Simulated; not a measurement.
# Band structure of Hf₂CO₂ MXene monolayer

Hf₂CO₂ MXene monolayer, with a = 3.260 Å in the plane. The bands below were calculated with the PBE functional (a plane-wave cutoff of 420 eV and 18 × 18 × 1 k-points). Zero is the top of the valence band.

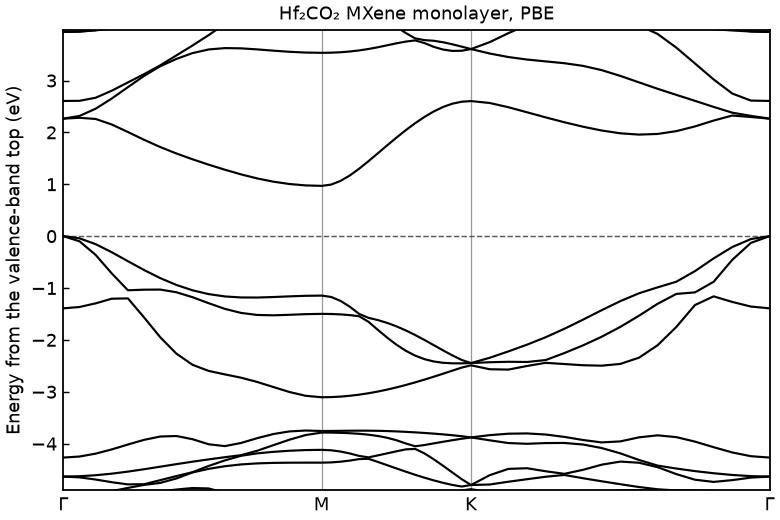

On the lines shown, the highest filled state is at Γ, the lowest empty one at M. That makes an indirect gap of 0.97 eV. Vertical transitions start at 2.12 eV, at M. The top valence bands (3 of them) reach down to −3.1 eV. Gaps from PBE tend to fall short of measured ones, often by a third or more. Spin–orbit coupling is left out.

```
point  highest filled (eV)  lowest empty (eV)  difference (eV)
    Γ                 0.00               2.27             2.27
    M                −1.15               0.97             2.12
    K                −2.45               2.60             5.05
```

Cost of the run (SCF, bands and DOS, PBE-D3(BJ), Hf2CO2, 5 atoms, k-mesh 18×18×1, cutoff 420 eV): 34 s of wall time on 2 threads of Arm Neoverse V2, shared host.
